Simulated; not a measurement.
**PrIn$_{3}$: single-point calculation**

System: PrIn$_{3}$ (Pm-3m, 4 atoms in the cell).
Method: DFT PBE+U, scalar-relativistic, plane waves, PAW, Ueff = 6 eV on Pr f, no spin polarisation.

It belongs to a series of runs on one base structure; here: no spin polarisation.

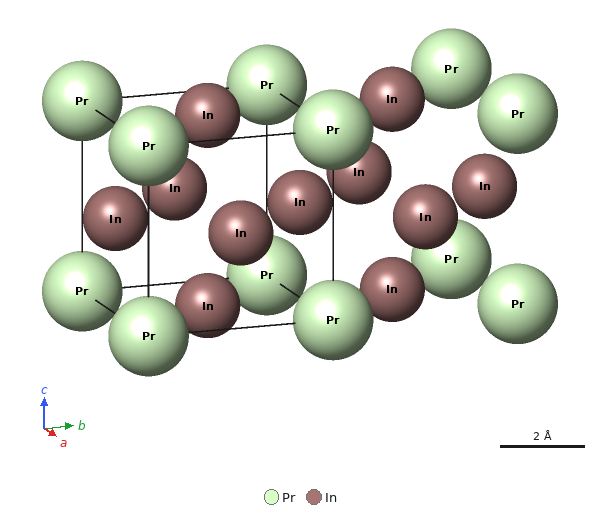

*The structure as given in the input (spheres-only view of the cell of the calculation, repeated 1 × 2 × 1, seen slightly off an axis). An atom can appear more than once, as a periodic image.*

## Input
```yaml
crystal:
  lattice:
    - [4.6706974245, 0.0, 0.0]
    - [0.0, 4.6706974245, 0.0]
    - [0.0, 0.0, 4.6706974245]
  atoms:
    - { symbol: Pr, position: [0.0, 0.0, 0.0] }
    - { symbol: In, position: [0.0, 0.5, 0.5] }
    - { symbol: In, position: [0.5, 0.5, 0.0] }
    - { symbol: In, position: [0.5, 0.0, 0.5] }
basis:
  ecutwfc: 420
  ecutrho_ratio: 4
kpoints:
  mp_grid: { grid: [6, 6, 6] }
hamiltonian:
  xc: pbe
  hubbard: { sites: [{ species: Pr, l: f, u_eff: 6.0 }] }
scf:
  occupations: { method: gaussian, width: 0.05 }
output:
  forces: true
  stress: true
  eigenvalues: true
  populations: true
  hubbard: { sites: [{ species: Pr, l: f }] }
```

Launch command:
```bash
dft run input.yaml --threads 4 --pin off --max-ram 9216MiB --backend cpu --events-out ev --progress --plain --runs-dir out
```

## Log
```
Pr: projections on atomic orbitals take those of the free atom [Kr 4d10] 4f3 5s2 5p6 5d0 6s2, of charge +0.00 (hamiltonian.pseudopotentials.projection_atoms); the dataset's partial waves leave at most 1.4e-3 of an orbital's norm unspanned inside its sphere
In: projections on atomic orbitals take those of the free atom [Kr] 4d10 5s2 5p1, of charge +0.00 (hamiltonian.pseudopotentials.projection_atoms); the dataset's partial waves leave at most 3.8e-6 of an orbital's norm unspanned inside its sphere
band count auto-derived: 35, from the close of a first SCF at 32 (N_el = 52.0; filled up to band 26; 32 by the electrons, moments and atoms)
Engine: dft, aarch64-unknown-linux-gnu
Pseudopotentials: kind: paw
Pseudopotential: Pr, paw, valence charge 13, recommended cutoff 420 eV (normal), Pr.paw
Pseudopotential: In, paw, valence charge 13, recommended cutoff 420 eV (normal), In.paw
Functional definition: PBE
  parameter kappa = 0.804
  parameter beta = 0.06672455060314922
  exchange = pbe_x(kappa = kappa, mu = beta*pi^2/3)
  correlation = pbe_c(beta = beta)
Crystal: 4 atoms, lattice volume = 101.893 Å³
Basis set: ecut = 420 eV, 1935 PW (Γ), exchange–correlation on 64×64×64 points (8 copies of the dense FFT grid, shifted against one another)
Bands: 32, of which v1, the nominal top of the filled ones, is band 26 counted from 1 (25 counted from 0)
Symmetry: 48 space group operations
Space group: Pm-3m (ITA 221), of the structure as read, at distance tolerance 4.7e-5 Å
k-points: 20 of 216
Non-local potential: Pr, projectors of the file, l = 0: 3, l = 1: 2, l = 2: 2, l = 3: 3
Non-local potential: In, projectors of the file, l = 0: 2, l = 1: 2, l = 2: 2, l = 3: 2
PAW form: soft (Blöchl's): semilocal exchange-correlation on the pseudo side does not see the compensation charge
PAW one-centre angular grid: Pr, 590 points (default); XC on 64 Gauss nodes
PAW one-centre angular grid: In, 590 points (default); XC on 64 Gauss nodes
Initial density: superposition of atomic densities (chi_scale 0.1, normalization cell, long waves kept (reshape's long-wave potential 0.00 eV rms))
Initial wavefunctions: pseudopotential atomic-orbital guess
Functional: x = pbe(κ = 0.804, μ = 0.2195149727645171), c = pbe(β = 0.06672455060314922)
SCF iter   1: F=—  HF=-23725.389562 eV  |F-HF|=—  |Δ(HF+E_count)|=         —  Δρ=4.64e-2  dr2=7.25e0  ethr=3.10e-3  ⟨swp⟩=5.4  Hψ=2189  notcnv=0
preconditioner: auto → Kerker (q_TF=auto, 2.439 Å⁻¹)  [metal: Δε(μ)=0.006 eV  Ē_g=10.643 eV  σ=0.050 eV  W_gap=0.06  n_scr=26 (ndim 8)  ℏωp=26.0 eV  f_vac=0.000  D(μ)=35.43/eV (n_scr^D=846)]
SCF iter   2: F=—  HF=-23724.846975 eV  |F-HF|=—  |Δ(HF+E_count)|=   5.43e-1  Δρ=8.67e-2  dr2=6.53e0  ethr=3.10e-3  ⟨swp⟩=2.5  Hψ=1373  notcnv=0  defer=2
SCF iter   3: F=—  HF=-23725.267316 eV  |F-HF|=—  |Δ(HF+E_count)|=   4.20e-1  Δρ=1.24e-1  dr2=2.26e1  ethr=3.10e-3  ⟨swp⟩=3.7  Hψ=1791  notcnv=0  defer=2  recentre
SCF iter   4: F=—  HF=-23724.632083 eV  |F-HF|=—  |Δ(HF+E_count)|=   6.35e-1  Δρ=2.66e-2  dr2=1.27e0  ethr=3.10e-3  ⟨swp⟩=3.1  Hψ=1522  notcnv=0  defer=11
SCF iter   5: F=—  HF=-23724.673220 eV  |F-HF|=—  |Δ(HF+E_count)|=   4.11e-2  Δρ=1.50e-2  dr2=6.36e-1  ethr=2.44e-3  ⟨swp⟩=2.5  Hψ=873  notcnv=0  defer=4
SCF iter   6: F=—  HF=-23724.723749 eV  |F-HF|=—  |Δ(HF+E_count)|=   5.05e-2  Δρ=1.26e-2  dr2=1.89e-1  ethr=1.22e-3  ⟨swp⟩=3.8  Hψ=1479  notcnv=0  defer=4
SCF iter   7: F=—  HF=-23724.703272 eV  |F-HF|=—  |Δ(HF+E_count)|=   2.05e-2  Δρ=1.18e-2  dr2=1.68e-1  ethr=3.63e-4  ⟨swp⟩=4.8  Hψ=1252  notcnv=0  defer=6
SCF iter   8: F=—  HF=-23724.704294 eV  |F-HF|=—  |Δ(HF+E_count)|=   1.02e-3  Δρ=1.11e-2  dr2=1.41e-1  ethr=3.23e-4  ⟨swp⟩=2.4  Hψ=788  notcnv=0  defer=7
SCF iter   9: F=—  HF=-23724.701462 eV  |F-HF|=—  |Δ(HF+E_count)|=   2.83e-3  Δρ=5.29e-3  dr2=2.97e-2  ethr=2.71e-4  ⟨swp⟩=3.2  Hψ=759  notcnv=0  defer=7
SCF iter  10: F=—  HF=-23724.702136 eV  |F-HF|=—  |Δ(HF+E_count)|=   6.74e-4  Δρ=1.87e-3  dr2=4.46e-3  ethr=5.72e-5  ⟨swp⟩=3.2  Hψ=1376  notcnv=0  defer=7
SCF iter  11: F=—  HF=-23724.701967 eV  |F-HF|=—  |Δ(HF+E_count)|=   1.69e-4  Δρ=1.10e-3  dr2=1.55e-3  ethr=8.59e-6  ⟨swp⟩=1.3  Hψ=665  notcnv=0  defer=6
SCF iter  12: F=—  HF=-23724.701883 eV  |F-HF|=—  |Δ(HF+E_count)|=   8.40e-5  Δρ=1.79e-4  dr2=4.35e-5  ethr=2.99e-6  ⟨swp⟩=1.1  Hψ=642  notcnv=0  defer=6
SCF iter  13: F=—  HF=-23724.701877 eV  |F-HF|=—  |Δ(HF+E_count)|=   5.99e-6  Δρ=2.93e-5  dr2=1.32e-6  ethr=8.36e-8  ⟨swp⟩=1.5  Hψ=675  notcnv=0  defer=7
SCF iter  14: F=—  HF=-23724.701877 eV  |F-HF|=—  |Δ(HF+E_count)|=   4.60e-8  Δρ=9.95e-6  dr2=1.05e-7  ethr=2.54e-9  ⟨swp⟩=2.0  Hψ=782  notcnv=0  defer=7
SCF iter  15: F=-23724.701877 eV  HF=-23724.701877 eV  |F-HF|=1.22e-8  |Δ(HF+E_count)|=   1.43e-9  Δρ=3.21e-6  dr2=1.34e-8  ethr=1.92e-10  ⟨swp⟩=7.5  Hψ=2755  notcnv=0
SCF 1, on 32 bands, converged in 15 iterations: F = -23724.701877 eV; the run's SCF on all bands comes behind
  greatest PAW one-centre occupation: 0.981 electrons in one spin orbital (limit 2), on the In atom at site 1 (counted from 0), in its partial waves of l = 2
The result of the SCF on 32 bands, without a stress, told ahead of the SCF on all bands, whose result is the run's:
SCF converged after 15 iterations
Free energy (F): -23724.701877 eV
Harris-Foulkes:  -23724.701877 eV  (|F-HF|=1.22e-8)
Internal energy: -23724.672868 eV  (E = F + TS)
E sigma→0 (E₀):  -23724.687372 eV
Entropy (-TS):   -0.029009 eV (-7.252 meV/atom)
Fermi energy:    12.104149 eV
--- Per-component energies (eV) ---
  E_band       = -22.613125
  E_kinetic    = 1079.344501
  E_local      = -3607.595282  (includes V_loc(G=0)·N_el)
  E_nonlocal   = 1148.044036
  E_hartree    = 1401.558235
  E_xc         = -875.989097
  E_vxc        = -551.459616  (∫ρ·V_xc dr)
  E_hubbard    = 4.189738  (on-site DFT+U / exact-exchange correction)
  E_vhub       = 2.003188  (the Hubbard potential's part of the band-sum identity)
  E_paw        = -18096.589260  (= ΣΔE_a)
  E_vpaw       = -896.068094  (= ΣTr[D̂ρ^β])
  E_aug_tail   = 0.000076  (compensation charges beyond the density's cutoff)
  E_ewald      = -4777.635814
  E_smearing   = -0.029009  (= −TS)
  E_closure    = -0.000000  (closes the sum)
  Σ components = -23724.701877   (vs F -23724.701877, Δ=0.00e0)
--- Forces (eV/Å), atoms counted from 1 ---
  atom   1  Pr    -0.00000000     0.00000000     0.00000000
  atom   2  In     0.00000000    -0.00000000     0.00000000
  atom   3  In     0.00000000     0.00000000    -0.00000000
  atom   4  In     0.00000000    -0.00000000    -0.00000000
  max |Σ_I F_I| component: 1.31e-28 eV/Å
--- Band table (eV; the first three rows and the last of 20) ---
  k-point 0: bands = ["-24.2660", "-6.2502", "-6.2502", "-6.2502", "-2.4916", "-2.4916", "-2.4916", "-2.4912", "-2.3101", "-2.3101", "-2.1859", "-2.1859", "-2.1859", "-2.1097", "-2.1097", "-1.9514", "-1.9405", "-1.9405", "-1.9405", "3.3218", "9.1954", "9.1954", "11.0353", "11.0353", "11.0353", "12.0668", "12.0668", "12.0668", "14.2284", "14.2284", "14.2284", "14.4141"]
  k-point 1: bands = ["-24.2653", "-6.2835", "-6.2555", "-6.2555", "-2.4839", "-2.4628", "-2.4560", "-2.4560", "-2.2985", "-2.2869", "-2.1931", "-2.1733", "-2.1733", "-2.1268", "-2.1091", "-1.9787", "-1.9787", "-1.9692", "-1.9405", "3.5594", "8.2645", "9.3605", "10.9701", "10.9701", "11.6922", "12.0183", "12.0661", "12.0661", "13.9609", "13.9609", "14.1065", "14.2448"]
  k-point 2: bands = ["-24.2637", "-6.3484", "-6.2660", "-6.2660", "-2.4672", "-2.3921", "-2.3592", "-2.3592", "-2.2751", "-2.2288", "-2.2088", "-2.1764", "-2.1509", "-2.1509", "-2.1094", "-2.0778", "-2.0778", "-2.0150", "-1.9404", "4.2379", "6.7722", "9.8503", "10.7827", "10.7827", "11.6858", "12.0906", "12.0906", "12.8133", "12.8669", "13.9057", "13.9057", "14.2785"]
  k-point 19: bands = ["-24.2587", "-6.3169", "-6.3169", "-6.3169", "-2.3798", "-2.3798", "-2.3798", "-2.3625", "-2.3075", "-2.3075", "-2.3075", "-2.1683", "-2.1683", "-2.1683", "-2.1349", "-2.1349", "-1.9634", "-1.9634", "-1.9634", "7.2090", "7.2090", "7.2090", "8.7066", "10.5767", "10.5767", "10.5767", "12.1812", "12.1812", "12.1812", "14.3273", "14.3273", "14.3273"]
Bands: 35, of which v1, the nominal top of the filled ones, is band 26 counted from 1 (25 counted from 0)
Initial density: handed on by an earlier stage of this run
iter 1 solved again at ethr=7.10e-8 eV; its pass at ethr=3.10e-3 eV (dr2=3.69e-5 eV) is discarded
SCF iter   1: F=—  HF=-23724.701877 eV  |F-HF|=—  |Δ(HF+E_count)|=         —  Δρ=2.82e-6  dr2=1.05e-8  ethr=7.10e-8  ⟨swp⟩=3.4  Hψ=4595  notcnv=0
preconditioner: auto → Kerker (q_TF=auto, 2.439 Å⁻¹)  [metal: Δε(μ)=0.015 eV  Ē_g=13.215 eV  σ=0.050 eV  W_gap=0.16  n_scr=26 (ndim 8)  ℏωp=26.0 eV  f_vac=0.000  D(μ)=23.21/eV (n_scr^D=460)]
SCF iter   2: F=-23724.701877 eV  HF=-23724.701877 eV  |F-HF|=5.69e-8  |Δ(HF+E_count)|=   3.01e-8  Δρ=7.10e-6  dr2=5.77e-8  ethr=2.03e-11  ⟨swp⟩=7.2  Hψ=2982  notcnv=0
SCF 2 converged in 2 iterations: F = -23724.701877 eV  dr2 = 5.77e-8
  greatest PAW one-centre occupation: 0.981 electrons in one spin orbital (limit 2), on the In atom at site 2 (counted from 0), in its partial waves of l = 2
```

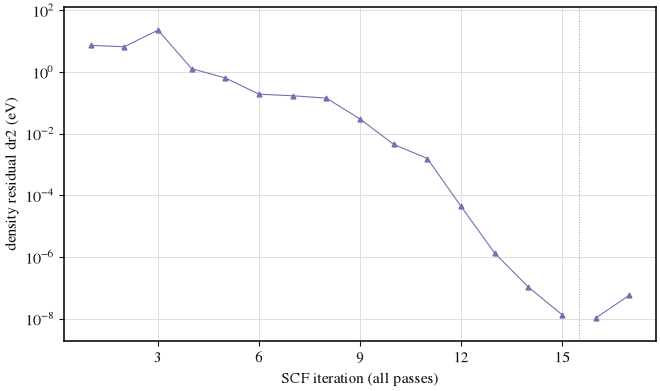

*Convergence of the self-consistent field: density residual dr2 against the SCF iteration. The dotted line parts a first SCF on fewer bands from the closing SCF on all bands, which starts from the first one's density.*

The passes take 15 and 2 iterations.

```
SCF converged after 17 iterations (15 of them on 32 bands)
Free energy (F): -23724.701877 eV
Harris-Foulkes:  -23724.701877 eV  (|F-HF|=5.69e-8)
Internal energy: -23724.672865 eV  (E = F + TS)
E sigma→0 (E₀):  -23724.687371 eV
Entropy (-TS):   -0.029012 eV (-7.253 meV/atom)
Fermi energy:    12.104048 eV
--- Per-component energies (eV) ---
  E_band       = -22.613640
  E_kinetic    = 1079.344612
  E_local      = -3607.604820  (includes V_loc(G=0)·N_el)
  E_nonlocal   = 1148.050585
  E_hartree    = 1401.563418
  E_xc         = -875.988318
  E_vxc        = -551.458592  (∫ρ·V_xc dr)
  E_hubbard    = 4.189837  (on-site DFT+U / exact-exchange correction)
  E_vhub       = 2.003323  (the Hubbard potential's part of the band-sum identity)
  E_paw        = -18096.592439  (= ΣΔE_a)
  E_vpaw       = -896.071422  (= ΣTr[D̂ρ^β])
  E_aug_tail   = 0.000076  (compensation charges beyond the density's cutoff)
  E_ewald      = -4777.635814
  E_smearing   = -0.029012  (= −TS)
  E_closure    = -0.000000  (closes the sum)
  Σ components = -23724.701877   (vs F -23724.701877, Δ=0.00e0)
--- Forces (eV/Å), atoms counted from 1 ---
  atom   1  Pr    -0.00000000     0.00000000     0.00000000
  atom   2  In     0.00000000    -0.00000000     0.00000000
  atom   3  In    -0.00000000     0.00000000     0.00000000
  atom   4  In    -0.00000000    -0.00000000     0.00000000
  max |Σ_I F_I| component: 4.27e-29 eV/Å
--- Stress (GPa, compression-positive) ---
        0.856271       0.000000       0.000000
        0.000000       0.856271       0.000000
        0.000000       0.000000       0.856271
  P = ⅓ Tr σ = 0.8563 GPa (8.563 kbar)
--- Band table (eV; the first three rows and the last of 20) ---
  k-point 0: bands = ["-24.2661", "-6.2503", "-6.2503", "-6.2503", "-2.4916", "-2.4916", "-2.4916", "-2.4912", "-2.3101", "-2.3101", "-2.1859", "-2.1859", "-2.1859", "-2.1097", "-2.1097", "-1.9514", "-1.9405", "-1.9405", "-1.9405", "3.3218", "9.1954", "9.1954", "11.0353", "11.0353", "11.0353", "12.0666", "12.0666", "12.0666", "14.2284", "14.2284", "14.2284", "14.4139", "14.4139", "14.4139", "14.5143"]
  k-point 1: bands = ["-24.2653", "-6.2836", "-6.2556", "-6.2556", "-2.4839", "-2.4628", "-2.4560", "-2.4560", "-2.2985", "-2.2869", "-2.1931", "-2.1733", "-2.1733", "-2.1268", "-2.1091", "-1.9787", "-1.9787", "-1.9692", "-1.9405", "3.5594", "8.2645", "9.3605", "10.9701", "10.9701", "11.6922", "12.0182", "12.0660", "12.0660", "13.9608", "13.9608", "14.1065", "14.2447", "14.3943", "14.4444", "14.4444"]
  k-point 2: bands = ["-24.2638", "-6.3484", "-6.2661", "-6.2661", "-2.4672", "-2.3920", "-2.3592", "-2.3592", "-2.2750", "-2.2288", "-2.2088", "-2.1764", "-2.1509", "-2.1509", "-2.1094", "-2.0778", "-2.0778", "-2.0150", "-1.9404", "4.2379", "6.7722", "9.8503", "10.7826", "10.7826", "11.6858", "12.0905", "12.0905", "12.8133", "12.8669", "13.9057", "13.9057", "14.2785", "14.3613", "14.5030", "14.5030"]
  k-point 19: bands = ["-24.2588", "-6.3169", "-6.3169", "-6.3169", "-2.3798", "-2.3798", "-2.3798", "-2.3625", "-2.3075", "-2.3075", "-2.3075", "-2.1683", "-2.1683", "-2.1683", "-2.1349", "-2.1349", "-1.9634", "-1.9634", "-1.9634", "7.2090", "7.2090", "7.2090", "8.7066", "10.5767", "10.5767", "10.5767", "12.1811", "12.1811", "12.1811", "14.3271", "14.3271", "14.3271", "14.5435", "15.2986", "15.2986"]
Occupation matrices written to [file]
--- Löwdin populations: 4 sites ---
  site symbol       q [e]
     0     Pr     13.4162
     1     In     12.8428
     2     In     12.8428
     3     In     12.8428
  spilling = 0.001066 (of n_electrons = 52.000000)
--- Occupation matrices: 1 shell (run DFT+U table (all-electron-ortho-atomic); ε = 2.00e-2, under-converged) ---
  Pr0 f_4F: site group Oh (m-3m)
  Pr0 f_4F -      Tr n = 1.0628  λ = 0.004 0.004 0.004 0.004 0.349 0.349 0.349  [4× z3 0.25 (T1u 0.75) T1u(0.75) | 3× z(x2-y2) 0.33 (T2u 1.00) T2u(1.00)]
  Tr n, λ and their labels are of the run-group-symmetrised matrices; stabiliser: 96 of 96 elements of G0×{1,Θ} (closed), max defect 1.2e-15 at τ = 1.1e-2
```

## Summary

| quantity | value |
| --- | --- |
| outcome | converged |
| space group (tolerance 0.01 Å) | Pm-3m (221) |
| electrons treated | 52 |
| free energy | −23724.7019 eV |
| Fermi energy | 12.104 eV |
| gap on the k-point mesh | none (metallic) |
| pressure | 0.86 GPa |
| largest force (length of the vector) | under 0.001 eV/Å |
| hardware | 4 threads of Arm Neoverse V1, 24 GiB of memory available, shared host |
| wall time | 3.4 s (CPU time 12 s) |
| peak memory | 0.5 GiB |

The f shell of Pr is treated without spin polarisation or localised f states, so volume, moduli and energies can differ much from those of the real material. DFT+U on an f shell has many self-consistent states, and spin–orbit coupling is left out here.
